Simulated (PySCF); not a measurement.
# C5H7F3O: what the fields show

Input file:

```
{"job": {"kind": "nmr", "xc": "PBE0", "basis": "pcSseg-1", "pop": false}, "charge": 0, "multiplicity": 1}
C     -1.876800     0.166400    -0.331600
C     -0.904500    -0.729900     0.423300
C      0.193700     0.071900     1.142000
O      0.993300    -0.741700     1.955200
C      1.019900     0.862600     0.145400
F      0.738400     2.174500     0.057900
C      1.973900     0.362700    -0.629300
F      2.299700    -0.929600    -0.621500
F      2.719600     1.026100    -1.497200
H     -1.364700     0.731900    -1.106500
H     -2.355000     0.869400     0.346100
H     -2.648400    -0.435900    -0.803200
H     -1.439300    -1.304500     1.181500
H     -0.432600    -1.435000    -0.266100
H     -0.264600     0.801600     1.818800
H      1.339900    -1.481600     1.441200
```

Run with:

```sh
OMP_NUM_THREADS=1 python probes_run.py task.json out
```

Geometry: GFN2-xTB, NEB image 0 of 0 to 8.

The calculation used PBE0/pcSseg-1, SCF density, gas phase, non-relativistic in PySCF 2.14.0.

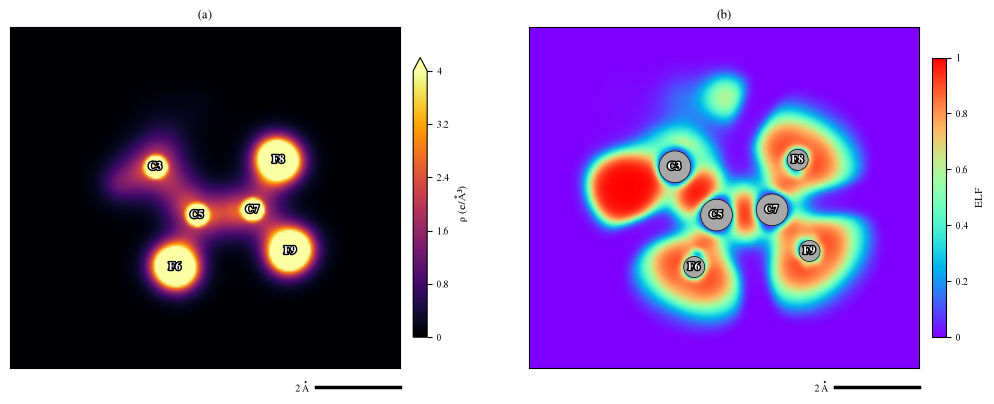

Figure 1. (a) electron density; (b) electron localisation function on the plane of atoms C5, C7 and F9. Grey discs cover the atomic cores in the ELF map.

Read the bonding off the picture.

Answer. The section cuts through C and F sites. C–F (1.32 Å): ρ is about 2.4 e/Å³ halfway; the ELF peaks at about 0.85 between the atoms, as expected for a shared but strongly polarised pair. C–C (1.33 Å): ρ is about 2.3 e/Å³ halfway; the ELF peaks at about 0.90 between the atoms; a short, multiple covalent bond. C–C (1.52 Å): ρ at the midpoint is about 1.7 e/Å³; the ELF peaks at about 0.95 between the atoms, as expected for localised, covalent bonding. The ELF also peaks beside F6, F9 and F8, away from the bonds: lone-pair regions.

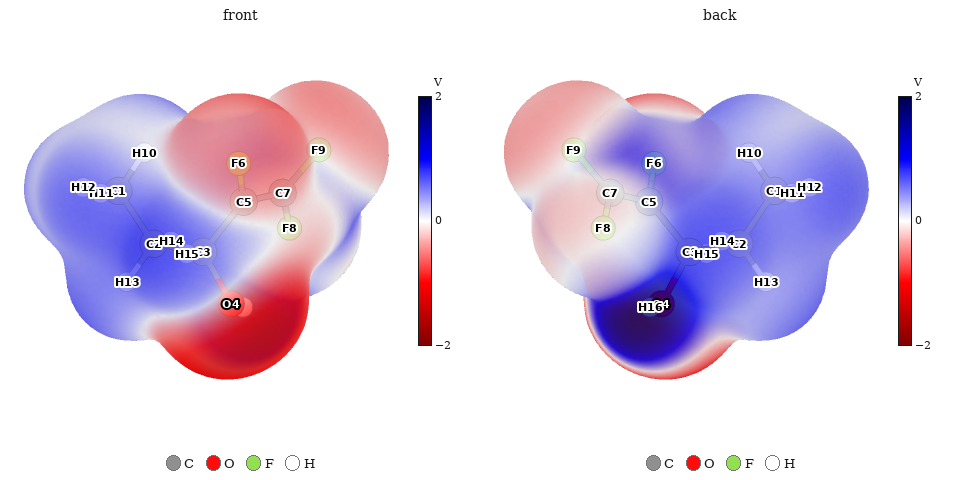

Figure 2. The electrostatic potential painted on the density surface at 0.001 e/bohr³, seen from the front and from behind; the colour scale runs from red (negative) to blue (positive).

Where is the surface potential most negative and most positive?

Answer. The most negative region (about −1.3 V, or −30 kcal/mol for a unit charge) lies over O4, the most positive (about +1.8 V, or +42 kcal/mol for a unit charge) over H16. O4 is a likely acceptor of a hydrogen bond.

What dipole moment does the calculation give?

Answer. Its dipole moment is 2.05 D.

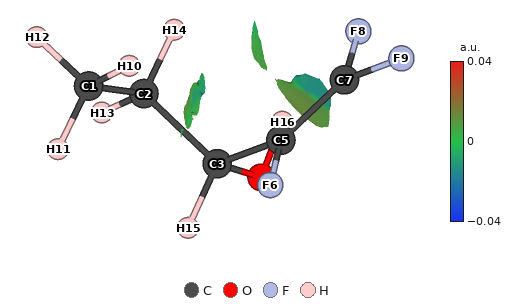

Figure 3. Non-covalent interaction (NCI) plot: the surface where the reduced density gradient is 0.5, for densities under 0.05 a.u., coloured by sign(λ₂)ρ; seen from one side.

Which non-covalent interactions does the plot reveal?

Answer. H16···F8 (2.3 Å): a hydrogen bond (blue, attractive); between H14 and C2 on one side and F8 and C7 on the other: a weak contact (green); near H10, C5 and C1: mostly steric crowding (olive to red).

Cost: the PBE0/pcSseg-1 NMR shielding run behind this (16 atoms in its input) took 30 s of wall time on one thread of Intel Xeon Platinum 8581C, with a peak memory of 0.84 GiB. The host was shared, so the time is rough.
